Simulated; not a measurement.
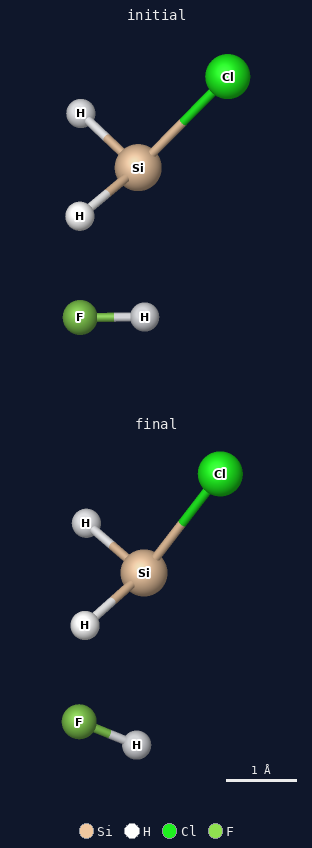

The structure of SiH3ClF (multiplicity 2) before (top) and after (bottom) a relaxation, at one scale.

A ball-and-stick model, seen from a free direction.

The run was meant to prepare an end point of a later path (reaction) calculation, from a guessed geometry; whether the relaxed structure still is that end point isn't judged here.

Theory: UKS PBE0/def2-SVP. Set-up: collinear spin; force threshold 0.03 eV/Å; at most 50 steps.

What changed between the two?

Answer. An H atom moves most after the best rigid fit: 0.36 Å. By element the largest moves are H 0.36 Å, Cl 0.23 Å, Si 0.11 Å, F 0.09 Å. Among the contacts that change: Cl–Si 2.075 → 2.079 Å. The energy falls by 0.35 kcal/mol in 7 accepted moves (10 points after the start). Largest force component: 0.074 eV/Å at the start, 0.0029 eV/Å at the end. The line search rejected the trial steps at points 1, 4, 7 of the run, counted from 0. The forces were under the threshold at step 6 (counted from 0), but the run went on from there. Cost: 37 s on 1 thread of Arm Neoverse V1 (shared host), peak memory 0.15 GiB.

Limits of the set-up: the start holds two separate molecules, 2.7 Å apart at their closest, whose relative position is a soft coordinate and is computed without a dispersion correction.
